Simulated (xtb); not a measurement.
ZnBAsH4: frequency calculation

System: ZnBAsH4.
Method: GFN2-xTB (xtb 6.7.1).

The geometry was optimised with GFN2-xTB.

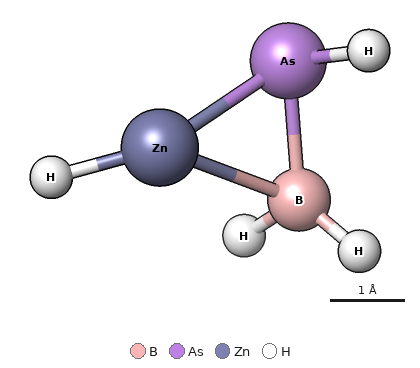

*The input geometry (ball-and-stick view, seen at a tilt). Sticks mark near contacts.*

Bond lengths as drawn: As–B 1.94 Å, As–H 1.52 Å, As–Zn 2.38 Å, B–H 1.18 to 1.19 Å, B–Zn 2.48 Å and H–Zn 1.54 Å.

**Input (mol.coord)**
```
$coord
     -1.414705668679      0.261538095648     -1.305479498675  b
     -1.457923705149      0.235214210732      2.353899552618  as
      2.593082188211     -0.930198787586      0.800393500085  zn
     -1.448437280003     -1.705893567222     -2.382604492451  h
     -1.494584391967      2.088922155423     -2.568364570501  h
     -1.337888301713      3.060827198579      2.822835090443  h
      4.560438262037     -3.010409305574      0.279301521220  h
$end
```

**File .CHRG**
```
0
```

**File .UHF**
```
0
```

**File detailed.inp**
```
$hess
   step=0.02
$end
```

Hardware: 1 thread of Intel Xeon @ 2.70GHz, 189 GiB of memory available, shared host.

Command:
```bash
xtb mol.coord -I detailed.inp --gfn 2 --hess | tee run.log
```

**What the program printed**
```
* xtb version 6.7.1
   ID    Z sym.   atoms
    1    5 b      1
    2   33 as     2
    3   30 zn     3
    4    1 h      4-7

           -------------------------------------------------
          |                Calculation Setup                |
           -------------------------------------------------

          program call               : xtb mol.coord -I detailed.inp --gfn 2 --hess
          coordinate file            : mol.coord
          omp threads                :                     1

molecular fragmentation (1/2 indicates fragments):
1111212
# atoms in fragment 1/2:     5     2
 fragment masses (1/2) :      153.13        2.02
CMA distance (Bohr)    :   2.849
constraining FC (au)   :  0.0500

           -------------------------------------------------
          |                 G F N 2 - x T B                 |
           -------------------------------------------------

      * Hamiltonian:
        H0-scaling (s, p, d)           1.850000    2.230000    2.230000
        zeta-weighting                 0.500000
      * Dispersion:
        s8                             2.700000
        a1                             0.520000
        a2                             5.000000
        s9                             5.000000
      * Repulsion:
        kExp                           1.500000    1.000000
        rExp                           1.000000
      * Coulomb:
        alpha                          2.000000
        third order                    shell-resolved
        anisotropic                    true
        a3                             3.000000
        a5                             4.000000
        cn-shift                       1.200000
        cn-exp                         4.000000
        max-rad                        5.000000

          ...................................................
          :                      SETUP                      :
          :.................................................:
          :  # basis functions                  22          :
          :  # atomic orbitals                  21          :
          :  # shells                           11          :
          :  # electrons                        14          :
          :  max. iterations                   250          :
          :  Hamiltonian                  GFN2-xTB          :
          :  restarted?                      false          :
          :  GBSA solvation                  false          :
          :  PC potential                    false          :
          :  electronic temp.          300.0000000     K    :
          :  accuracy                    1.0000000          :
          :  -> integral cutoff          0.2500000E+02      :
          :  -> integral neglect         0.1000000E-07      :
          :  -> SCF convergence          0.1000000E-05 Eh   :
          :  -> wf. convergence          0.1000000E-03 e    :
          :  Broyden damping             0.4000000          :
          :  net charge                          0          :
          :  unpaired electrons                  0          :
          ...................................................

 iter      E             dE          RMSdq      gap      omega  full diag
   1     -5.7249782 -0.572498E+01  0.209E+01    3.13       0.0  T
   2     -5.5002863  0.224692E+00  0.150E+01    2.65       1.0  T
   3     -5.9041443 -0.403858E+00  0.108E+01    3.48       1.0  T
   4     -6.2019625 -0.297818E+00  0.574E+00    3.46       1.0  T
   5     -6.2041955 -0.223293E-02  0.510E+00    3.39       1.0  T
   6     -6.1930637  0.111318E-01  0.321E+00    3.36       1.0  T
   7     -6.1988668 -0.580315E-02  0.145E+00    3.16       1.0  T
   8     -6.2054609 -0.659405E-02  0.455E-01    3.35       1.0  T
   9     -6.2054212  0.397310E-04  0.291E-01    3.36       1.0  T
  10     -6.2055504 -0.129202E-03  0.768E-02    3.38       1.0  T
  11     -6.2055569 -0.651283E-05  0.232E-02    3.38       1.6  T
  12     -6.2055581 -0.119400E-05  0.181E-03    3.39      20.9  T
  13     -6.2055581  0.777226E-09  0.136E-03    3.39      27.8  T
  14     -6.2055581 -0.481013E-08  0.335E-04    3.39     112.7  T
  15     -6.2055581 -0.236825E-09  0.509E-05    3.39     742.8  T

   *** convergence criteria satisfied after 15 iterations ***

         #    Occupation            Energy/Eh            Energy/eV
      -------------------------------------------------------------
         1        2.0000           -0.6011376             -16.3578
         2        2.0000           -0.5021083             -13.6631
         3        2.0000           -0.4856441             -13.2150
         4        2.0000           -0.4454557             -12.1215
         5        2.0000           -0.4175933             -11.3633
         6        2.0000           -0.3793088             -10.3215
         7        2.0000           -0.3713359             -10.1046 (HOMO)
         8                         -0.2468666              -6.7176 (LUMO)
         9                         -0.2020146              -5.4971
        10                         -0.1378517              -3.7511
        11                         -0.0439181              -1.1951
        12                         -0.0020291              -0.0552
       ...                                ...                  ...
        21                          1.1156756              30.3591
      -------------------------------------------------------------
                  HL-Gap            0.1244693 Eh            3.3870 eV
             Fermi-level           -0.3091013 Eh           -8.4111 eV

 SCC (total)                   0 d,  0 h,  0 min,  0.007 sec
 SCC setup                      ...        0 min,  0.000 sec (  1.924%)
 Dispersion                     ...        0 min,  0.000 sec (  0.675%)
 classical contributions        ...        0 min,  0.000 sec (  0.310%)
 integral evaluation            ...        0 min,  0.001 sec ( 13.597%)
 iterations                     ...        0 min,  0.004 sec ( 58.585%)
 molecular gradient             ...        0 min,  0.001 sec ( 22.438%)
 printout                       ...        0 min,  0.000 sec (  2.151%)

         :::::::::::::::::::::::::::::::::::::::::::::::::::::
         ::                     SUMMARY                     ::
         :::::::::::::::::::::::::::::::::::::::::::::::::::::
         :: total energy              -6.166556604046 Eh    ::
         :: gradient norm              0.000032534461 Eh/a0 ::
         :: HOMO-LUMO gap              3.386982118769 eV    ::
         ::.................................................::
         :: SCC energy                -6.205556726002 Eh    ::
         :: -> isotropic ES            0.047642956760 Eh    ::
         :: -> anisotropic ES          0.000516175668 Eh    ::
         :: -> anisotropic XC          0.000617817491 Eh    ::
         :: -> dispersion             -0.004247273799 Eh    ::
         :: repulsion energy           0.039000121956 Eh    ::
         :: add. restraining           0.000000000000 Eh    ::
         :: total charge              -0.000000000000 e     ::
         :::::::::::::::::::::::::::::::::::::::::::::::::::::

           -------------------------------------------------
          |                Numerical Hessian                |
           -------------------------------------------------
step length          :   0.02000
SCC accuracy         :   0.30000
Hessian scale factor :   1.00000
frozen atoms in %    :   0.00000    0
RMS gradient         :   0.00003
estimated CPU  time      0.00 min

writing file <hessian>.

 projected vibrational frequencies (cm⁻¹)
eigval :       -0.00    -0.00    -0.00     0.00     0.00     0.00
eigval :      101.93   192.87   211.05   255.92   341.25   558.13
eigval :      612.66   654.62   770.70   813.52  1187.44  1511.12
eigval :     1782.34  2483.36  2579.79
           -------------------------------------------------
          |                Property Printout                |
           -------------------------------------------------

    * Orbital Energies and Occupations

         #    Occupation            Energy/Eh            Energy/eV
      -------------------------------------------------------------
         1        2.0000           -0.6011377             -16.3578
         2        2.0000           -0.5021081             -13.6631
         3        2.0000           -0.4856440             -13.2150
         4        2.0000           -0.4454556             -12.1215
         5        2.0000           -0.4175933             -11.3633
         6        2.0000           -0.3793087             -10.3215
         7        2.0000           -0.3713359             -10.1046 (HOMO)
         8                         -0.2468664              -6.7176 (LUMO)
         9                         -0.2020146              -5.4971
        10                         -0.1378518              -3.7511
        11                         -0.0439181              -1.1951
        12                         -0.0020291              -0.0552
        13                          0.0135182               0.3679
        14                          0.0892549               2.4287
        15                          0.1197730               3.2592
        16                          0.2387756               6.4974
        17                          0.3233464               8.7987
        18                          0.3643049               9.9132
       ...                                ...                  ...
        21                          1.1156756              30.3591
      -------------------------------------------------------------
                  HL-Gap            0.1244695 Eh            3.3870 eV
             Fermi-level           -0.3091012 Eh           -8.4111 eV

     #   Z          covCN         q      C6AA      α(0)
     1   5 b        3.292     0.187    18.389     7.151
     2  33 as       2.817     0.020   213.779    26.799
     3  30 zn       2.235     0.214   122.715    21.639
     4   1 h        0.933    -0.127     6.605     4.018
     5   1 h        0.937    -0.111     5.955     3.815
     6   1 h        0.970    -0.019     3.406     2.884
     7   1 h        0.877    -0.163     8.434     4.547

 Mol. C6AA /au·bohr⁶  :       1570.260473
 Mol. C8AA /au·bohr⁸  :      82080.064769
 Mol. α(0) /au        :         70.854635

Wiberg/Mayer (AO) data.
largest (>0.10) Wiberg bond orders for each atom

 ---------------------------------------------------------------------------
     #   Z sym  total        # sym  WBO       # sym  WBO       # sym  WBO
 ---------------------------------------------------------------------------
     1   5 b    3.417 --     2 as   1.237     5 h    0.959     4 h    0.926
                             3 zn   0.232
     2  33 as   3.078 --     1 b    1.237     6 h    0.948     3 zn   0.697
                             7 h    0.173
     3  30 zn   1.755 --     7 h    0.742     2 as   0.697     1 b    0.232
     4   1 h    0.984 --     1 b    0.926
     5   1 h    0.988 --     1 b    0.959
     6   1 h    1.000 --     2 as   0.948
     7   1 h    0.973 --     3 zn   0.742     2 as   0.173
 ---------------------------------------------------------------------------

Topologies differ in total number of bonds
Writing topology from bond orders to xtbtopo.mol

molecular dipole:
                 x           y           z       tot (Debye)
 q only:       -0.108       0.272       0.461
   full:        0.536       0.419      -0.327       1.918
molecular quadrupole (traceless):
                xx          xy          yy          xz          yz          zz
 q only:       -0.407       2.641      -0.743      -0.419      -0.243       1.149
  q+dip:       -1.960       3.838       2.723       2.622      -0.127      -0.763
   full:       -0.529       5.327       1.510       3.407      -0.176      -0.980

           -------------------------------------------------
          |               Frequency Printout                |
           -------------------------------------------------
 projected vibrational frequencies (cm⁻¹)
eigval :       -0.00    -0.00    -0.00     0.00     0.00     0.00
Molecule has no symmetry elements
It seems to be the C1 point group
eigval :      101.93   192.87   211.05   255.92   341.25   558.13
eigval :      612.66   654.62   770.70   813.52  1187.44  1511.12
eigval :     1782.34  2483.36  2579.79
 reduced masses (amu)
   1: 55.07   2: 28.39   3: 70.12   4: 56.10   5: 63.39   6: 54.81   7: 21.86   8: 38.37
   9: 29.29  10:  4.05  11:  4.15  12:  5.67  13:  2.57  14: 14.58  15:  3.38  16:  3.99
  17:  2.16  18:  1.98  19:  1.99  20:  1.68  21:  1.82
 IR intensities (km·mol⁻¹)
   1:  0.09   2:  1.29   3:  0.44   4:  0.33   5:  0.48   6:  0.35   7:  0.50   8: 26.93
   9: 36.42  10: 72.70  11: 26.54  12: 10.06  13: 28.17  14:  7.10  15: 87.56  16: 40.66
  17: 71.39  18:******  19:883.08  20:159.04  21:151.27
 Raman intensities (Ä⁴*amu⁻¹)
   1:  0.00   2:  0.00   3:  0.00   4:  0.00   5:  0.00   6:  0.00   7:  0.00   8:  0.00
   9:  0.00  10:  0.00  11:  0.00  12:  0.00  13:  0.00  14:  0.00  15:  0.00  16:  0.00
  17:  0.00  18:  0.00  19:  0.00  20:  0.00  21:  0.00
 output can be read by thermo (or use thermo option).
 writing <g98.out> molden fake output.
 recommended (thermochemical) frequency scaling factor: 1.0
           -------------------------------------------------
          |             Thermodynamic Functions             |
           -------------------------------------------------

c1  symmetry found (for desy threshold:  0.10E+00) used in thermo

          ...................................................
          :                      SETUP                      :
          :.................................................:
          :  # frequencies                          15      :
          :  # imaginary freq.                       0      :
          :  linear?                             false      :
          :  only rotor calc.                    false      :
          :  symmetry                               c1      :
          :  rotational number                       1      :
          :  scaling factor                  1.0000000      :
          :  rotor cutoff                   50.0000000 cm⁻¹ :
          :  imag. cutoff                  -20.0000000 cm⁻¹ :
          :.................................................:

    mode    ω/cm⁻¹     T·S(HO)/kcal·mol⁻¹    T·S(FR)/kcal·mol⁻¹   T·S(vib)
   ------------------------------------------------------------------------
       1    101.93    -1.01878 ( 94.53%)    -0.84525 (  5.47%)    -1.00929
       2    192.87    -0.65595 ( 99.55%)    -0.65647 (  0.45%)    -0.65595
       3    211.05    -0.60661 ( 99.69%)    -0.62980 (  0.31%)    -0.60668
       4    255.92    -0.50371 ( 99.85%)    -0.57272 (  0.15%)    -0.50381
   ------------------------------------------------------------------------

   temp. (K)  partition function   enthalpy   heat capacity  entropy
                                   cal/mol     cal/K/mol   cal/K/mol   J/K/mol
 298.15  VIB   14.4                 2103.194     13.597     12.325
         ROT  0.122E+06              888.752      2.981     26.255
         INT  0.176E+07             2991.946     16.578     38.580
         TR   0.187E+28             1481.254      4.968     41.008
         TOT                        4473.2002    21.5463    79.5880   332.9963

       T/K    H(0)-H(T)+PV         H(T)/Eh          T*S/Eh         G(T)/Eh
   ------------------------------------------------------------------------
    298.15    0.712850E-02    0.391520E-01    0.378148E-01    0.133718E-02
   ------------------------------------------------------------------------

         :::::::::::::::::::::::::::::::::::::::::::::::::::::
         ::                  THERMODYNAMIC                  ::
         :::::::::::::::::::::::::::::::::::::::::::::::::::::
         :: total free energy          -6.165219419911 Eh   ::
         ::.................................................::
         :: total energy               -6.166556604031 Eh   ::
         :: zero point energy           0.032023524741 Eh   ::
         :: G(RRHO) w/o ZPVE           -0.030686340621 Eh   ::
         :: G(RRHO) contrib.            0.001337184119 Eh   ::
         :::::::::::::::::::::::::::::::::::::::::::::::::::::

           -------------------------------------------------
          | TOTAL ENERGY               -6.166556604031 Eh   |
          | TOTAL ENTHALPY             -6.127404581055 Eh   |
          | TOTAL FREE ENERGY          -6.165219419911 Eh   |
          | GRADIENT NORM               0.000032503887 Eh/α |
          | HOMO-LUMO GAP               3.386987802318 eV   |
           -------------------------------------------------

------------------------------------------------------------------------
------------------------------------------------------------------------
 total:
 *  cpu-time:     0 d,  0 h,  0 min,  0.206 sec
 * ratio c/w:     1.000 speedup
 SCF:
 *  cpu-time:     0 d,  0 h,  0 min,  0.007 sec
 * ratio c/w:     1.000 speedup
 analytical hessian:
 *  cpu-time:     0 d,  0 h,  0 min,  0.178 sec
 * ratio c/w:     1.000 speedup
```

**File vibspectrum**
```
$vibrational spectrum
#  mode     symmetry     wave number   IR intensity    selection rules
#                         cm**(-1)      (km*mol⁻¹)        IR
     1                      -0.00         0.00000          -
     2                      -0.00         0.00000          -
     3                      -0.00         0.00000          -
     4                       0.00         0.00000          -
     5                       0.00         0.00000          -
     6                       0.00         0.00000          -
     7        a            101.93         0.49920         YES
     8        a            192.87        26.92523         YES
     9        a            211.05        36.41545         YES
    10        a            255.92        72.70037         YES
    11        a            341.25        26.53870         YES
    12        a            558.13        10.06213         YES
    13        a            612.66        28.17068         YES
    14        a            654.62         7.10364         YES
    15        a            770.70        87.55637         YES
    16        a            813.52        40.66043         YES
    17        a           1187.44        71.39423         YES
    18        a           1511.12      1237.26584         YES
    19        a           1782.34       883.07964         YES
    20        a           2483.36       159.04421         YES
    21        a           2579.79       151.26657         YES
$end
```

**Standard error**
```
normal termination of xtb
```

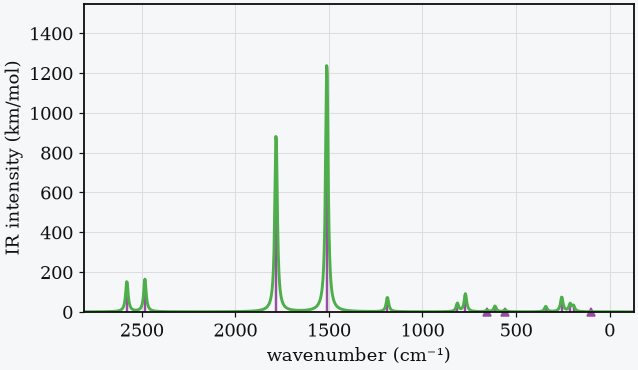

*Harmonic infrared spectrum, unscaled: sticks (degenerate modes added up, dark ones marked on the axis) with a Lorentzian envelope of 16 cm⁻¹ full width, scaled to the tallest stick.*

15 modes from 102 to 2580 cm⁻¹, none imaginary. The strongest line is at 1511 cm⁻¹ (1237 km/mol). All modes, in cm⁻¹ (km/mol): 102 (0.5), 193 (27), 211 (36), 256 (73), 341 (27), 558 (10.1), 613 (28), 655 (7.1), 771 (88), 814 (41), 1187 (71), 1511 (1237), 1782 (883), 2483 (159), 2580 (151).

**Key numbers**

- outcome: converged
- electrons treated: 14
- total energy: −6.166557 hartree
- dispersion energy: −0.004247 hartree
- basis functions: 22
- HOMO: −10.10 eV
- LUMO: −6.72 eV
- zero-point energy: 0.032024 hartree
- dipole moment: 1.92 D
- wavenumbers, lowest and highest: 102 and 2580 cm⁻¹
- peak memory: 0.07 GiB

**Notes**

Settings noted for this run: method = gfn2-xtb; task = frequencies; x = {"hess_step": 0.02}; geo = {"prev": "A"}. These settings are looser than, or depart from, a standard set-up, so the numbers are not reference values for this system.
